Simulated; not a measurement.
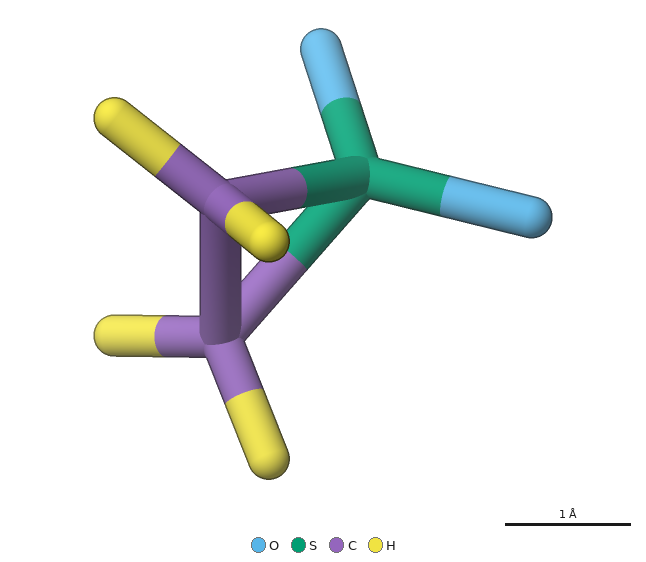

The picture shows the input geometry.

Input:

```yaml
crystal:
  periodic: [false, false, false]
  atoms:
    - {symbol: O, position_ang: [1.188970, -1.218134, 1.258831]}
    - {symbol: S, position_ang: [0.553253, -0.844771, 0.028717]}
    - {symbol: O, position_ang: [0.679208, -1.634360, -1.161827]}
    - {symbol: C, position_ang: [0.352072, 0.854679, -0.221112]}
    - {symbol: C, position_ang: [-0.930596, 0.028649, 0.191069]}
    - {symbol: H, position_ang: [0.756954, 1.519866, 0.532254]}
    - {symbol: H, position_ang: [0.383115, 1.214693, -1.242574]}
    - {symbol: H, position_ang: [-1.678415, -0.112866, -0.580101]}
    - {symbol: H, position_ang: [-1.304571, 0.192244, 1.194733]}
basis:
  gaussian: {orbitals: def2-SVP}
hamiltonian: {xc: {name: PBE}}
md: {timestep: 0.5 fs, n_steps: 30, ensemble: nvt_langevin, temperature: 1500, initial_velocities: maxwell_boltzmann, friction: 0.01, seed: 138}
```

It was started with:

```sh
dft run in.yaml --threads 2 --pin off --events-out ev --progress --plain --max-ram 22528MiB --backend cpu
```

Output (its end):

```
mean field -17044.50413916 eV, -626.3739739343 hartree, gradient 1.9e-5 eV, S^2 0.000000; 1 other end points of the search recorded, 0 dependent functions left out
the calculation of the forces begins
reference -17044.50416577 eV, -626.3739749122 hartree; 24, 24 occupied and 70, 70 virtual orbitals, 1039 factors
md step    30: t =    15.00 fs  T =   918.2 K  F+E_penalty+E_count = -17044.50413916 eV  E_kin = 1.068137 eV  (31 SCF iters)
Total energy: -17044.50416577 eV, -626.3739749122 hartree
Atom 0 at     1.183889    -1.233895     1.405356 Å, force    -0.393260     0.573882    -1.711024 eV/Å
Atom 1 at     0.604665    -0.826003     0.066399 Å, force     0.896425    -2.027047    -1.342373 eV/Å
Atom 2 at     0.571070    -1.704173    -1.194275 Å, force     0.686142     1.250925     2.097609 eV/Å
Atom 3 at     0.418906     0.994325    -0.294765 Å, force    -1.049848     1.104791     1.878635 eV/Å
Atom 4 at    -0.855098     0.065008     0.102925 Å, force    -1.528559     0.491641    -0.466900 eV/Å
Atom 5 at     0.471076     1.411043     0.787089 Å, force     0.975896     0.128591    -1.661972 eV/Å
Atom 6 at     0.569271     1.831870    -1.142907 Å, force    -0.353154    -2.204856     1.345496 eV/Å
Atom 7 at    -1.693540    -0.324154    -0.503850 Å, force     0.505102     0.108959    -0.918903 eV/Å
Atom 8 at    -1.349688     0.226830     1.061064 Å, force     0.261257     0.573115     0.779432 eV/Å
Dipole moment:    -0.465539     0.754660     0.022959 e Å
```

Self-consistency was reached.

Time and hardware: the run behind this (9 atoms in its input) took 31 s of wall time on 2 threads of AMD EPYC 7R13. The host was shared, so the time is rough. The program was a development build.
